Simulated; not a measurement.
**Run report: CNO, energy and gradient calculation**

The run: energy and gradient calculation of CNO, multiplicity 2. Method and program: HF/pcseg-1, UHF.

A bond length was changed on purpose from its optimised value. Figures and captions count atoms from 1; the log counts them from 0 in places.

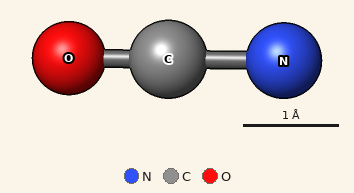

Figure 1. The structure as given in the input (ball-and-stick view, seen on its broad side).

## Key numbers

| quantity | value |
| --- | --- |
| outcome | converged |
| total energy | −167.060986 hartree |
| basis functions | 42 |
| largest force | 14.302 eV/Å |
| ⟨S²⟩ | 0.776 |
| SCF solution under orbital rotations | stable |
| dipole moment | 1.38 D |
| hardware | 1 thread of Arm Neoverse V1, 24 GiB of memory available, shared host |
| wall time | 0.66 s |
| peak memory | 0.084 GiB |

## Input
```yaml
crystal:
  periodic: [false, false, false]
  atoms:
    - {symbol: N, position_ang: [0.874170, 0.382003, 0.522948]}
    - {symbol: C, position_ang: [-0.107830, -0.047097, -0.064552]}
    - {symbol: O, position_ang: [-0.954400, -0.417100, -0.571000]}
basis:
  gaussian: {orbitals: pcseg-1.json}
magnetization: {spin_polarized: true, initial_magnetization: 1}
hamiltonian: {xc: hf}
output: {forces: true}
```

Launch command:
```bash
dft run input.yaml --threads 1 --pin off --max-ram 2610MiB --events-out events.jsonl --progress --plain --runs-dir runs
```

## The program's output
```
Functional definition: HF
  name "HF"
  exchange = exact_x
  correlation = 0
421 factors; integrals over basis functions are off by at most 9.3e-4 eV
mean field evaluation 1: about -4544.3000 eV, gradient 1.9e1 eV
mean field evaluation 2: about -4544.4073 eV, gradient 1.9e1 eV
mean field evaluation 4: about -4545.9100 eV, gradient 2.4e0 eV
mean field evaluation 8: about -4545.9593 eV, gradient 2.0e-1 eV
mean field evaluation 16: about -4545.9610 eV, gradient 8.9e-6 eV
mean field evaluation 32: about -4545.9610 eV, gradient 6.4e-3 eV
mean field evaluation 64: about -4545.9324 eV, gradient 1.0e0 eV
mean field evaluation 96: about -4545.9610 eV, gradient 1.8e-4 eV
mean field -4545.96102128 eV, -167.0609861690 hartree, gradient 4.2e-6 eV, S^2 0.776260; 4 other end points of the search recorded, 0 dependent functions left out
the calculation of the forces begins
reference -4545.96102128 eV, -167.0609861690 hartree; 11, 10 occupied and 31, 32 virtual orbitals, 421 factors
Total energy: -4545.96102128 eV, -167.0609861690 hartree
Atom 0 at     0.874170     0.382003     0.522948 Å, force     0.862826     0.377382     0.516077 eV/Å
Atom 1 at    -0.107830    -0.047097    -0.064552 Å, force    10.628533     4.644633     6.358604 eV/Å
Atom 2 at    -0.954400    -0.417100    -0.571000 Å, force   -11.491360    -5.022015    -6.874681 eV/Å
Dipole moment:    -0.230920    -0.100888    -0.138158 e Å
```

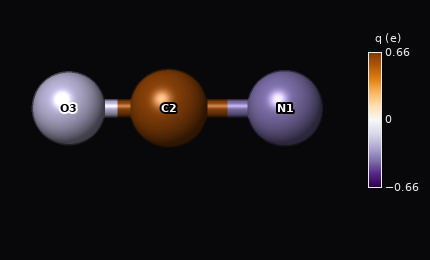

Figure 2. Mulliken charges, as the colour of each atom (ball-and-stick view, seen at a tilt; atoms are numbered from 1 in the order of the input). By element: N −0.40, C +0.63 and O −0.23 e.
